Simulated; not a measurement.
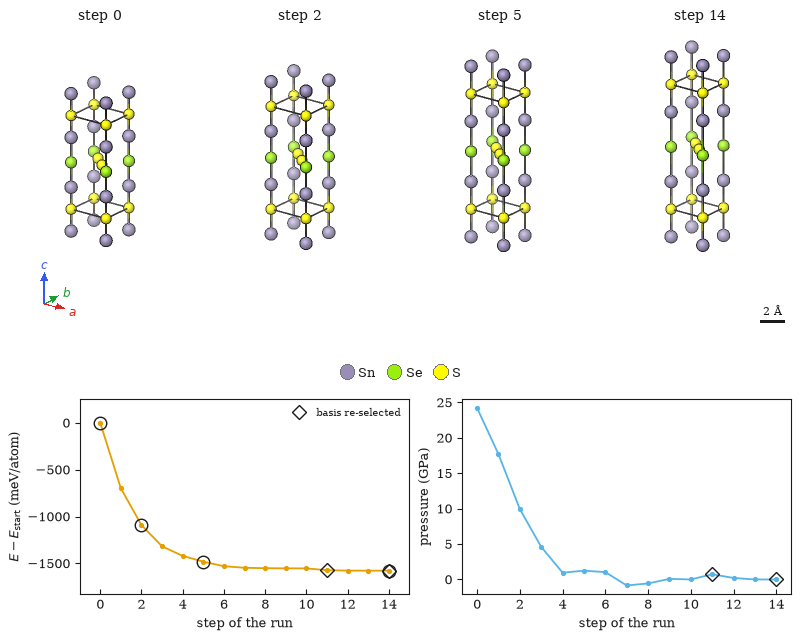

Frames of a relaxation of crystalline Sn2SeS3 (a generated structure, set up in P6/mmm) (coarse preliminary run), marked on the history of the run. Style: ball-and-stick. Shown: the cell of the calculation, slightly off an axis.

Level of theory: DFT PBE, scalar-relativistic, plane waves, PAW. Settings: plane-wave cutoff 420 eV; k-point mesh 6 × 6 × 2; occupations gaussian; smearing width 0.1 eV; no spin polarisation; cell and atoms relaxed; force threshold 0.04 eV/Å; at most 70 steps.

Question: Describe the path.

Answer: After 12 accepted moves (14 points after the start) the energy has fallen by 1578 meV per atom. The largest force component goes from 6.7 to 0.036 eV/Å. The pressure goes from 24.21 to 0.00 GPa. The SCF was repeated twice at an unchanged geometry on a basis and grid sized afresh for the cell, which shifted the energy by 20.1 meV per atom at most. The largest moves relative to the cell, 0.15 Å, are those of Sn atoms. S and Se stay in place. The volume changes by +9.7 %, with a = b 5.052 → 4.583 Å (−9.3 %), c 8.295 → 11.050 Å (+33.2 %). Near-neighbour distances that change, for instance: Se–Sn 2.206 → 3.087 Å, S–Sn 1.942 → 2.438 Å. The space group stays P6/mmm (No. 191). Cost: 3.6 min on 1 thread of Intel(R) Xeon(R) Processor @ 2.50GHz (Skylake/Cascade Lake), with other jobs on the host, peak memory 0.5 GiB. From step 0 to 2: Sn atoms move most (0.06 Å), volume +9.3 %, energy −1091 meV per atom. From step 2 to 5: Sn atoms move most (0.02 Å), volume −2.2 %, energy −390 meV per atom. From step 5 to 14: Sn atoms move most (0.20 Å), volume +2.6 %, energy −96.1 meV per atom.

| step | E − E(0), meV/atom | largest force component, eV/Å | pressure, GPa | volume, Å³/atom | note |
| --- | --- | --- | --- | --- | --- |
| 0 | 0.00 | 6.7054 | 24.21 | 30.552 |  |
| 1 | -699.46 | 0.8756 | 17.69 | 32.019 |  |
| 2 | -1091.36 | 1.1633 | 9.93 | 33.398 |  |
| 3 | -1318.43 | 0.3427 | 4.60 | 34.318 |  |
| 4 | -1420.26 | 0.0596 | 0.96 | 35.121 |  |
| 5 | -1481.77 | 0.9796 | 1.24 | 32.654 |  |
| 6 | -1530.34 | 1.0803 | 1.04 | 31.546 |  |
| 7 | -1546.79 | 0.5370 | -0.85 | 33.028 |  |
| 8 | -1551.42 | 0.3243 | -0.56 | 33.098 |  |
| 9 | -1553.20 | 0.0564 | 0.08 | 32.691 |  |
| 10 | -1553.24 | 0.0008 | 0.00 | 32.759 |  |
| 11 | -1573.34 | 0.0136 | 0.74 | 32.759 | same geometry, new basis |
| 12 | -1576.95 | 0.0347 | 0.21 | 33.257 |  |
| 13 | -1577.77 | 0.0357 | 0.00 | 33.503 |  |
| 14 | -1577.84 | 0.0359 | 0.00 | 33.503 | same geometry, new basis |

Limits of the set-up: the k-point mesh is coarse for a cell with partly filled bands; layers or molecules are held without a dispersion correction, so their spacing is unreliable.
